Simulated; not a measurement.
# K on Ru(0001): change of the work function

How does K on the fcc site change the work function of Ru(0001) as the layer fills?

Main program and level: unnamed code; plane-wave DFT, PBE, built-in PAW.

**1. Set-up**

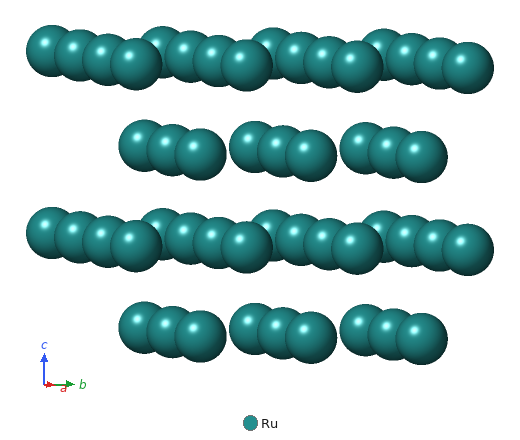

The starting structure, seen from the side, with the c axis up (ruthenium teal). 3×3×1 cells are drawn. Some periodic images of atoms are drawn too.

The cell holds 4 atoms: 4 Ru. Its edges and angles: a = 2.700 Å, b = 2.700 Å, c = 24.415 Å, α = 90.0°, β = 90.0°, γ = 60.0°. Vacuum lies along c.

**2. The clean slab**

The bare slab comes first, as the zero from which every change is counted. The two lowest layers are held at bulk places and the upper ones relax. The dipole correction removes the false field that a one-sided slab makes across the periodic vacuum, so each face gets a flat vacuum level of its own.

input.yaml

```yaml
crystal:
  lattice:
    - [2.7, 0.0, 0.0]
    - [1.35, 2.3382685902, 0.0]
    - [0.0, 0.0, 24.4152]
  atoms:
    - { symbol: Ru, position: [0.6666666667, 0.6666666667, 0.3686228251] }
    - { symbol: Ru, position: [0.0, 0.0, 0.4562076084] }
    - { symbol: Ru, position: [0.6666666667, 0.6666666667, 0.5437923916] }
    - { symbol: Ru, position: [0.0, 0.0, 0.6313771749] }
kpoints:
  mp_grid: { grid: [12, 12, 1] }
hamiltonian:
  xc: pbe
scf:
  occupations: { method: fermi_dirac, width: 0.1 }
  convergence: { dr2_threshold: 1.0e-08 }
efield:
  axis: 3
  dipole_correction: true
  ramp_position: 0.97
  ramp_width: 0.06
relax:
  f_tol: 0.02
  max_steps: 60
  constraints: [{ sites: [0, 1] }]
output:
  write_potential: true
  write_density: true
  volumetric_format: npy
```

On the command line:

```
> dft run input.yaml --threads 4 --pin off --max-ram 16384MiB --backend cpu --events-out ev --progress --plain --runs-dir out
```

Numbers of over 12 decimals in the logs are rounded to 6 here.

Output:

```text
Engine: dft, aarch64-unknown-linux-gnu
Pseudopotentials: kind: paw
Pseudopotential: Ru, paw, valence charge 16, recommended cutoff 420 eV (normal), Ru.paw
Functional definition: PBE
  parameter kappa = 0.804
  parameter beta = 0.066725
  exchange = pbe_x(kappa = kappa, mu = beta*pi^2/3)
  correlation = pbe_c(beta = beta)
Crystal: 4 atoms, lattice volume = 154.141 Å³
Basis set: ecut = 420 eV, 3063 PW (Γ), exchange–correlation on 40×40×360 points (8 copies of the dense FFT grid, shifted against one another)
Bands: 39, of which v1, the nominal top of the filled ones, is band 32 counted from 1 (31 counted from 0)
Symmetry: 6 space group operations
k-points: 19 of 144 (time reversal used)
Non-local potential: Ru, projectors of the file, l = 0: 3, l = 1: 2, l = 2: 2, l = 3: 1
PAW form: soft (Blöchl's): semilocal exchange-correlation on the pseudo side does not see the compensation charge
PAW one-centre angular grid: Ru, 590 points (default); XC on 64 Gauss nodes
Initial density: superposition of atomic densities (neutral atoms: chi_scale 0, normalization atom), corrected by the library's trained network
Initial wavefunctions: pseudopotential atomic-orbital guess
Functional: x = pbe(κ = 0.804, μ = 0.219515), c = pbe(β = 0.066725)
SCF iter   1: F=—  HF=-23512.726011 eV  |F-HF|=—  |Δ(HF+E_count)|=         —  Δρ=8.02e-3  dr2=4.20e-1  ethr=1.77e-3  p=0.000 e·Å  D=2.55e-14 V/Å  ΔV_dip=-0.00 eV  dr2_dipole=4.18e-8  V_vac-E_F(+/−)=4.75/4.75 eV  ⟨swp⟩=7.4  Hψ=3258  notcnv=0
efield: sawtooth ramp at fractional position 0.9700 (set: `efield.ramp_position`, or a place that a band, a saddle search or an elastic batch's reference lends), width 0.0600; the density the first Hamiltonian is built on has a dipole p = 0.000 e·Å; the dipole correction subtracts the counter field D = 2.55e-14 V/Å, which shifts the + side's vacuum level by -0.00 eV against the − side's; the planar-averaged density in the ramp window peaks in size at 5.1e-6 e/Å³
preconditioner: auto → LDOS  [metal: Δε(μ)=0.040 eV  Ē_g=4.722 eV  σ=0.100 eV  W_gap=0.10  n_scr=18 (ndim 8)  ℏωp=16.9 eV  f_vac=0.584  D(μ)=4.50/eV (n_scr^D=16)  β→1.0]
SCF iter   2: F=—  HF=-23512.720745 eV  |F-HF|=—  |Δ(HF+E_count)|=   5.27e-3  Δρ=3.31e-3  dr2=3.80e-2  ethr=6.57e-4  p=-0.000 e·Å  D=-1.91e-5 V/Å  ΔV_dip=0.00 eV  dr2_dipole=4.73e-7  V_vac-E_F(+/−)=5.00/5.00 eV  ⟨swp⟩=1.5  Hψ=919  notcnv=0
SCF iter   3: F=—  HF=-23512.717886 eV  |F-HF|=—  |Δ(HF+E_count)|=   2.86e-3  Δρ=6.79e-4  dr2=8.55e-4  ethr=5.94e-5  p=-0.000 e·Å  D=-7.45e-6 V/Å  ΔV_dip=0.00 eV  dr2_dipole=3.12e-7  V_vac-E_F(+/−)=5.05/5.05 eV  ⟨swp⟩=2.0  Hψ=932  notcnv=0
SCF iter   4: F=—  HF=-23512.717814 eV  |F-HF|=—  |Δ(HF+E_count)|=   7.16e-5  Δρ=1.58e-4  dr2=1.09e-4  ethr=1.34e-6  p=-0.000 e·Å  D=-6.72e-6 V/Å  ΔV_dip=0.00 eV  dr2_dipole=3.71e-8  V_vac-E_F(+/−)=5.07/5.07 eV  ⟨swp⟩=2.1  Hψ=1171  notcnv=0
SCF iter   5: F=—  HF=-23512.717807 eV  |F-HF|=—  |Δ(HF+E_count)|=   7.22e-6  Δρ=5.25e-5  dr2=8.28e-6  ethr=1.71e-7  p=0.000 e·Å  D=1.09e-6 V/Å  ΔV_dip=-0.00 eV  dr2_dipole=6.52e-10  V_vac-E_F(+/−)=5.08/5.08 eV  ⟨swp⟩=2.2  Hψ=1114  notcnv=0
SCF iter   6: F=—  HF=-23512.717808 eV  |F-HF|=—  |Δ(HF+E_count)|=   7.84e-7  Δρ=2.85e-5  dr2=1.76e-6  ethr=1.29e-8  p=-0.000 e·Å  D=-2.98e-6 V/Å  ΔV_dip=0.00 eV  dr2_dipole=1.16e-11  V_vac-E_F(+/−)=5.09/5.09 eV  ⟨swp⟩=3.0  Hψ=1433  notcnv=0
SCF iter   7: F=—  HF=-23512.717807 eV  |F-HF|=—  |Δ(HF+E_count)|=   1.27e-7  Δρ=8.99e-6  dr2=2.28e-7  ethr=2.75e-9  p=0.000 e·Å  D=5.84e-8 V/Å  ΔV_dip=-0.00 eV  dr2_dipole=4.45e-11  V_vac-E_F(+/−)=5.09/5.09 eV  ⟨swp⟩=2.5  Hψ=1217  notcnv=0
SCF iter   8: F=—  HF=-23512.717808 eV  |F-HF|=—  |Δ(HF+E_count)|=   1.93e-7  Δρ=3.54e-6  dr2=2.81e-8  ethr=3.56e-10  p=-0.000 e·Å  D=-1.02e-7 V/Å  ΔV_dip=0.00 eV  dr2_dipole=1.70e-14  V_vac-E_F(+/−)=5.09/5.09 eV  ⟨swp⟩=2.8  Hψ=1346  notcnv=0
SCF iter   9: F=-23512.717808 eV  HF=-23512.717808 eV  |F-HF|=1.65e-9  |Δ(HF+E_count)|=   2.22e-8  Δρ=1.12e-6  dr2=1.93e-9  ethr=1.56e-11  p=-0.000 e·Å  D=-1.49e-7 V/Å  ΔV_dip=0.00 eV  dr2_dipole=2.06e-13  V_vac-E_F(+/−)=5.09/5.09 eV  ⟨swp⟩=10.6  Hψ=5507  notcnv=0
SCF 1 converged in 9 iterations: F = -23512.717808 eV  dr2 = 1.93e-9
  greatest PAW one-centre occupation: 0.998 electrons in one spin orbital (limit 2), on the Ru atom at site 3 (counted from 0), in its partial waves of l = 0
relax step   1: F+E_penalty+E_count = -23512.71780769 eV  Δ(F+E_penalty+E_count) = +0.000e0 eV  max|allowed force component| = 5.365e-1 eV/Å  Δτ_max = 0.0000 Å  (9 SCF iters, accepted)
Initial density: handed on by an earlier stage of this run
Initial wavefunctions: those handed on with the density
iter 1 solved again at ethr=2.79e-4 eV; its pass at ethr=3.10e-3 eV (dr2=1.79e-1 eV) is discarded
SCF iter   1: F=—  HF=-23512.732681 eV  |F-HF|=—  |Δ(HF+E_count)|=         —  Δρ=4.18e-3  dr2=1.61e-1  ethr=2.79e-4  p=-0.000 e·Å  D=-3.92e-8 V/Å  ΔV_dip=0.00 eV  dr2_dipole=5.05e-2  V_vac-E_F(+/−)=5.08/5.08 eV  ⟨swp⟩=1.4  Hψ=2246  notcnv=0
efield: sawtooth ramp at fractional position 0.9700 (set: `efield.ramp_position`, or a place that a band, a saddle search or an elastic batch's reference lends), width 0.0600; the density the first Hamiltonian is built on has a dipole p = -0.000 e·Å; the dipole correction subtracts the counter field D = -3.92e-8 V/Å, which shifts the + side's vacuum level by +0.00 eV against the − side's; the planar-averaged density in the ramp window peaks in size at 1.2e-6 e/Å³
preconditioner: auto → LDOS  [metal: Δε(μ)=0.011 eV  Ē_g=4.777 eV  σ=0.100 eV  W_gap=0.03  n_scr=18 (ndim 8)  ℏωp=16.9 eV  f_vac=0.589  D(μ)=4.80/eV (n_scr^D=18)  β→1.0]
SCF iter   2: F=—  HF=-23512.729634 eV  |F-HF|=—  |Δ(HF+E_count)|=   3.05e-3  Δρ=1.47e-3  dr2=8.73e-3  ethr=2.51e-4  p=0.001 e·Å  D=1.54e-3 V/Å  ΔV_dip=-0.04 eV  dr2_dipole=1.08e-3  V_vac-E_F(+/−)=5.04/5.07 eV  ⟨swp⟩=1.8  Hψ=865  notcnv=0
SCF iter   3: F=—  HF=-23512.729688 eV  |F-HF|=—  |Δ(HF+E_count)|=   5.40e-5  Δρ=1.46e-3  dr2=8.06e-3  ethr=1.36e-5  p=0.002 e·Å  D=1.78e-3 V/Å  ΔV_dip=-0.04 eV  dr2_dipole=1.74e-4  V_vac-E_F(+/−)=5.04/5.08 eV  ⟨swp⟩=2.9  Hψ=1565  notcnv=0
SCF iter   4: F=—  HF=-23512.727755 eV  |F-HF|=—  |Δ(HF+E_count)|=   1.93e-3  Δρ=1.69e-4  dr2=7.46e-5  ethr=1.26e-5  p=0.001 e·Å  D=1.75e-3 V/Å  ΔV_dip=-0.04 eV  dr2_dipole=2.30e-6  V_vac-E_F(+/−)=5.03/5.07 eV  ⟨swp⟩=2.4  Hψ=1137  notcnv=0
SCF iter   5: F=—  HF=-23512.727757 eV  |F-HF|=—  |Δ(HF+E_count)|=   2.03e-6  Δρ=6.38e-5  dr2=1.06e-5  ethr=1.17e-7  p=0.001 e·Å  D=1.73e-3 V/Å  ΔV_dip=-0.04 eV  dr2_dipole=2.00e-7  V_vac-E_F(+/−)=5.03/5.07 eV  ⟨swp⟩=3.2  Hψ=1576  notcnv=0
SCF iter   6: F=—  HF=-23512.727763 eV  |F-HF|=—  |Δ(HF+E_count)|=   5.90e-6  Δρ=2.64e-5  dr2=1.28e-6  ethr=1.66e-8  p=0.001 e·Å  D=1.75e-3 V/Å  ΔV_dip=-0.04 eV  dr2_dipole=6.23e-9  V_vac-E_F(+/−)=5.03/5.07 eV  ⟨swp⟩=2.3  Hψ=1096  notcnv=0
SCF iter   7: F=—  HF=-23512.727764 eV  |F-HF|=—  |Δ(HF+E_count)|=   6.93e-7  Δρ=6.73e-6  dr2=1.28e-7  ethr=2.01e-9  p=0.002 e·Å  D=1.77e-3 V/Å  ΔV_dip=-0.04 eV  dr2_dipole=1.80e-8  V_vac-E_F(+/−)=5.03/5.07 eV  ⟨swp⟩=3.2  Hψ=1481  notcnv=0
SCF iter   8: F=—  HF=-23512.727764 eV  |F-HF|=—  |Δ(HF+E_count)|=   1.54e-7  Δρ=2.57e-6  dr2=1.73e-8  ethr=2.01e-10  p=0.002 e·Å  D=1.76e-3 V/Å  ΔV_dip=-0.04 eV  dr2_dipole=5.74e-11  V_vac-E_F(+/−)=5.03/5.07 eV  ⟨swp⟩=2.6  Hψ=1265  notcnv=0
SCF iter   9: F=-23512.727764 eV  HF=-23512.727764 eV  |F-HF|=1.10e-8  |Δ(HF+E_count)|=   8.54e-8  Δρ=8.42e-7  dr2=1.45e-9  ethr=1.56e-11  p=0.002 e·Å  D=1.77e-3 V/Å  ΔV_dip=-0.04 eV  dr2_dipole=8.76e-11  V_vac-E_F(+/−)=5.03/5.07 eV  ⟨swp⟩=10.9  Hψ=5451  notcnv=0
SCF 2 converged in 9 iterations: F = -23512.727764 eV  dr2 = 1.45e-9
relax step   2: F+E_penalty+E_count = -23512.72776402 eV  Δ(F+E_penalty+E_count) = -9.956e-3 eV  max|allowed force component| = 2.640e-1 eV/Å  Δτ_max = 0.0631 Å  (9 SCF iters, accepted)
SCF iter   1: F=—  HF=-23512.732127 eV  |F-HF|=—  |Δ(HF+E_count)|=         —  Δρ=2.15e-3  dr2=4.13e-2  ethr=5.39e-4  p=0.002 e·Å  D=1.77e-3 V/Å  ΔV_dip=-0.04 eV  dr2_dipole=1.13e-2  V_vac-E_F(+/−)=5.03/5.08 eV  ⟨swp⟩=2.5  Hψ=1222  notcnv=0
efield: sawtooth ramp at fractional position 0.9700 (set: `efield.ramp_position`, or a place that a band, a saddle search or an elastic batch's reference lends), width 0.0600; the density the first Hamiltonian is built on has a dipole p = 0.002 e·Å; the dipole correction subtracts the counter field D = 1.77e-3 V/Å, which shifts the + side's vacuum level by -0.04 eV against the − side's; the planar-averaged density in the ramp window peaks in size at 1.5e-6 e/Å³
preconditioner: auto → LDOS  [metal: Δε(μ)=0.014 eV  Ē_g=4.748 eV  σ=0.100 eV  W_gap=0.03  n_scr=18 (ndim 8)  ℏωp=16.9 eV  f_vac=0.586  D(μ)=4.73/eV (n_scr^D=18)  β→1.0]
SCF iter   2: F=—  HF=-23512.731430 eV  |F-HF|=—  |Δ(HF+E_count)|=   6.97e-4  Δρ=7.28e-4  dr2=2.45e-3  ethr=6.45e-5  p=0.001 e·Å  D=1.56e-3 V/Å  ΔV_dip=-0.04 eV  dr2_dipole=5.81e-4  V_vac-E_F(+/−)=5.04/5.08 eV  ⟨swp⟩=1.3  Hψ=911  notcnv=0
SCF iter   3: F=—  HF=-23512.731343 eV  |F-HF|=—  |Δ(HF+E_count)|=   8.72e-5  Δρ=6.75e-4  dr2=1.60e-3  ethr=3.83e-6  p=0.001 e·Å  D=1.09e-3 V/Å  ΔV_dip=-0.03 eV  dr2_dipole=1.21e-4  V_vac-E_F(+/−)=5.05/5.07 eV  ⟨swp⟩=3.1  Hψ=1548  notcnv=0
SCF iter   4: F=—  HF=-23512.731020 eV  |F-HF|=—  |Δ(HF+E_count)|=   3.23e-4  Δρ=9.48e-5  dr2=2.67e-5  ethr=2.50e-6  p=0.001 e·Å  D=1.20e-3 V/Å  ΔV_dip=-0.03 eV  dr2_dipole=7.96e-8  V_vac-E_F(+/−)=5.05/5.07 eV  ⟨swp⟩=2.0  Hψ=1076  notcnv=0
SCF iter   5: F=—  HF=-23512.731020 eV  |F-HF|=—  |Δ(HF+E_count)|=   6.03e-7  Δρ=2.91e-5  dr2=1.95e-6  ethr=4.17e-8  p=0.001 e·Å  D=1.21e-3 V/Å  ΔV_dip=-0.03 eV  dr2_dipole=2.55e-7  V_vac-E_F(+/−)=5.04/5.07 eV  ⟨swp⟩=3.1  Hψ=1467  notcnv=0
SCF iter   6: F=—  HF=-23512.731025 eV  |F-HF|=—  |Δ(HF+E_count)|=   4.88e-6  Δρ=1.06e-5  dr2=2.20e-7  ethr=3.05e-9  p=0.001 e·Å  D=1.21e-3 V/Å  ΔV_dip=-0.03 eV  dr2_dipole=2.08e-9  V_vac-E_F(+/−)=5.05/5.07 eV  ⟨swp⟩=2.2  Hψ=1072  notcnv=0
SCF iter   7: F=—  HF=-23512.731026 eV  |F-HF|=—  |Δ(HF+E_count)|=   3.04e-7  Δρ=3.59e-6  dr2=4.54e-8  ethr=3.44e-10  p=0.001 e·Å  D=1.20e-3 V/Å  ΔV_dip=-0.03 eV  dr2_dipole=5.43e-9  V_vac-E_F(+/−)=5.05/5.07 eV  ⟨swp⟩=2.9  Hψ=1360  notcnv=0
SCF iter   8: F=-23512.731026 eV  HF=-23512.731026 eV  |F-HF|=2.10e-8  |Δ(HF+E_count)|=   4.07e-8  Δρ=1.12e-6  dr2=4.97e-9  ethr=1.56e-11  p=0.001 e·Å  D=1.20e-3 V/Å  ΔV_dip=-0.03 eV  dr2_dipole=1.47e-10  V_vac-E_F(+/−)=5.05/5.08 eV  ⟨swp⟩=10.9  Hψ=5658  notcnv=0
SCF 3 converged in 8 iterations: F = -23512.731026 eV  dr2 = 4.97e-9
relax step   3: F+E_penalty+E_count = -23512.73102571 eV  Δ(F+E_penalty+E_count) = -3.262e-3 eV  max|allowed force component| = 1.726e-2 eV/Å  Δτ_max = 0.0292 Å  (8 SCF iters, accepted)
NSCF: frozen V_eff on 19 k-points
the band table was solved once a step of the walk had ended and its energy, with any forces and stress, was formed, with the checks that follow a solve (3207 applications of the Hamiltonian). They found nothing against the state; the energy, forces and stress were not computed again (output.eigenvalues in the input reference)
WARN: The input density's exchange-correlation potential varies sharply where the density is thin. Do not read a vacuum level from v_tot or v_xc, or from such a field of the output density. On a cell that repeats whose density bears no net charge and no dipole along the vacuum's axis use v_es (v_loc + v_h of the components); under efield.dipole_correction with no amplitude use v_es + v_field, which holds any external [...]
SCF converged after 8 iterations
Free energy (F): -23512.731026 eV
Harris-Foulkes:  -23512.731026 eV  (|F-HF|=2.10e-8)
Internal energy: -23512.573717 eV  (E = F + TS)
E sigma→0 (E₀):  -23512.652371 eV
Entropy (-TS):   -0.157309 eV (-39.327 meV/atom)
Fermi energy:    5.070094 eV
Dipole field:    D = 0.001218 V/Å  (p = 0.001038 e·Å, saw-weighted, corrected)
Work function:   Φ+ = 5.0457 eV   Φ− = 5.0754 eV
Levels:          The Fermi level and band energies are counted from a zero that moves with the ramp; work functions are not
--- Per-component energies (eV) ---
  E_band       = -1382.396250
  E_kinetic    = 2053.424202
  E_local      = -108450.119539  (includes V_loc(G=0)·N_el)
  E_nonlocal   = 1374.134429
  E_hartree    = 52740.331170
  E_xc         = -759.224491
  E_vxc        = -952.769082  (∫ρ·V_xc dr)
  E_paw        = -13843.557206  (= ΣΔE_a)
  E_vpaw       = -887.740778  (= ΣTr[D̂ρ^β])
  E_aug_tail   = -0.000773  (compensation charges beyond the density's cutoff)
  E_efield     = 0.000001  (sawtooth field / dipole correction)
  E_vefield    = 0.000284  (∫n·V_field dr)
  E_ewald      = 43372.438490
  E_smearing   = -0.157309  (= −TS)
  E_closure    = -0.000000  (closes the sum)
  Σ components = -23512.731026   (vs F -23512.731026, Δ=0.00e0)
--- Forces (eV/Å), atoms counted from 1 ---
  atom   1  Ru     0.00000000    -0.00000000     0.47191100
  atom   2  Ru    -0.00000000     0.00000000    -0.45864794
  atom   3  Ru    -0.00000000    -0.00000000    -0.01725956
  atom   4  Ru    -0.00000000    -0.00000000     0.00398370
  max |Σ_I F_I| component: 1.28e-5 eV/Å
--- Band table (eV; the first three rows and the last of 19) ---
  k-point 0: bands = [... 28 lower, 3.1032, 3.1032, 3.3035, 4.2564, 4.2564, 5.1708, 5.2356, 5.2356, ... 3 higher]
  k-point 1: bands = [... 28 lower, 3.1352, 3.2707, 3.3655, 4.0857, 4.2001, 4.6895, 4.9614, 5.1771, ... 3 higher]
  k-point 2: bands = [... 28 lower, 3.2004, 3.4733, 3.6256, 3.7607, 4.0789, 4.3168, 4.8058, 5.0858, ... 3 higher]
  k-point 18: bands = [... 28 lower, 3.0217, 3.8651, 4.4540, 5.7029, 5.7380, 5.7613, 6.1990, 6.2368, ... 3 higher]
--- Relaxed structure (3 steps of the walk, 3 accepted, 0 SCFs on fresh bases) ---
  F+E_penalty+E_count = -23512.73102571 eV   max|allowed force component| = 1.726e-2 eV/Å
  atoms:
    - { symbol: Ru, position: [0.666667, 0.666667, 0.3686228251] }
    - { symbol: Ru, position: [0.0, 0.0, 0.456208] }
    - { symbol: Ru, position: [0.666667, 0.666667, 0.544587] }
    - { symbol: Ru, position: [-1.39364845673726e-18, 0, 0.629989] }
```

Elapsed: 11 s, on 4 threads of Arm Neoverse V1, shared host; peak memory 0.46 GiB; 40 s of CPU time.

Step by step:

```
step  energy less that of the first step (eV)  largest force component (eV/Å)
   1                                   0.0000                          0.5365
   2                                  -0.0100                          0.2640
   3                                  -0.0132                          0.0173
```

Forces are held to the 6 operations that the run works with; a distortion that breaks them can't arise in this run.

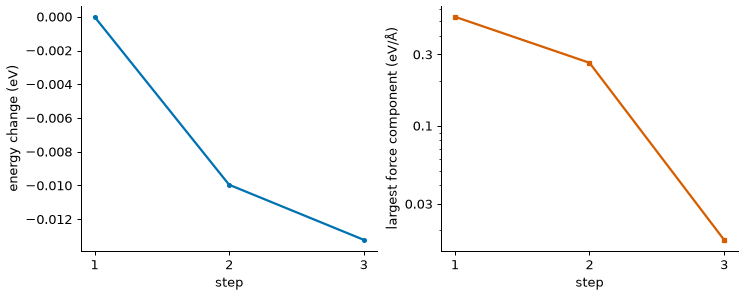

Energy and largest force along the relaxation.

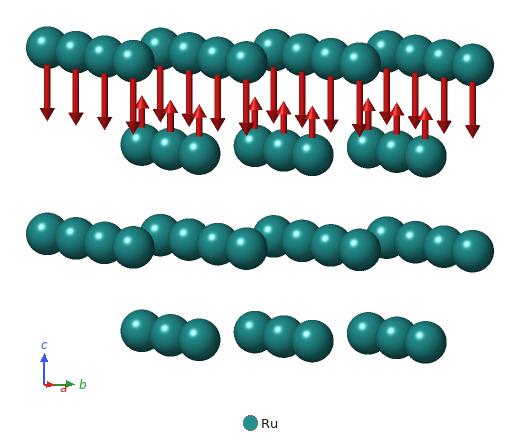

Displacements in the relaxation, exaggerated; the longest in the cell stands for 0.03 Å. 3×3×1 cells are drawn. Some periodic images of atoms are drawn too.

The atoms that moved most (Å):

```csv
atom,dx,dy,dz,length
Ru4,0.000,0.000,-0.034,0.034
Ru3,0.000,0.000,0.019,0.019
```

Final coordinates:

```xyz
4
Lattice="2.7000 0.0000 0.0000 1.3500 2.3383 0.0000 0.0000 0.0000 24.4152" Properties=species:S:1:pos:R:3
Ru    2.7000    1.5588    9.0000
Ru    0.0000    0.0000   11.1384
Ru    2.7000    1.5588   13.2962
Ru    0.0000    0.0000   15.3813
```

This step gave:

```yaml
energy_at_zero_smearing: -23512.6524 eV
work_function_upper_face: 5.046 eV
work_function_lower_face: 5.075 eV
dipole_along_the_normal: 0.001038 e·Å
step_between_the_vacuum_levels: -0.02975 eV
```

Running mean over 2.138 Å of the planar mean; the ramp of the sawtooth is left out. Table of electron's electrostatic potential energy less the Fermi level by z:

```
z (Å)  electron's electrostatic potential energy less the Fermi level (eV)
    4                                                                 5.07
    6                                                                 4.98
    8                                                                -6.27
   10                                                                -14.6
   12                                                                -14.6
   14                                                                -15.4
   16                                                                -11.4
   18                                                                 4.81
   20                                                                 5.04
```

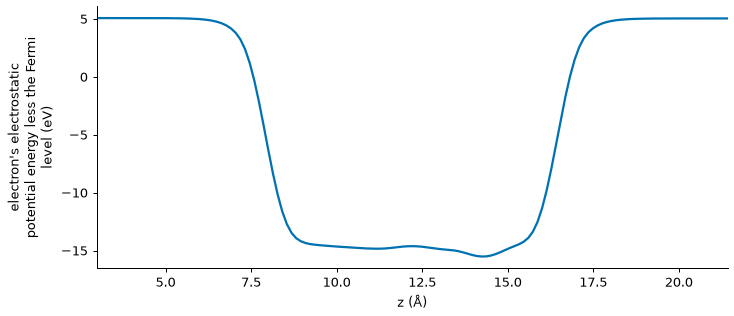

Electron's electrostatic potential energy less the Fermi level, plotted against z.

The relaxation took 3 steps and lowered the energy by 0.013 eV; the largest force on the free atoms ends at 0.017 eV/Å.

The work function of the upper face is 5.05 eV.

[end of part 1 of 3]

[Logs are printed without paths, hosts, clocks, repeated set-up lines and the standing remarks that a program may print on its own settings, such as how far it seeks lower states.]

[Hosts, paths, dates, database ids (printed as entryN), source tags and the programs' standing remarks are cut or masked in the printed files.]

[Maps of the electrostatic potential energy from the program leave out the sawtooth potential of an applied field or a dipole correction, so their vacuum need not be flat; planar profiles and work functions include it.]
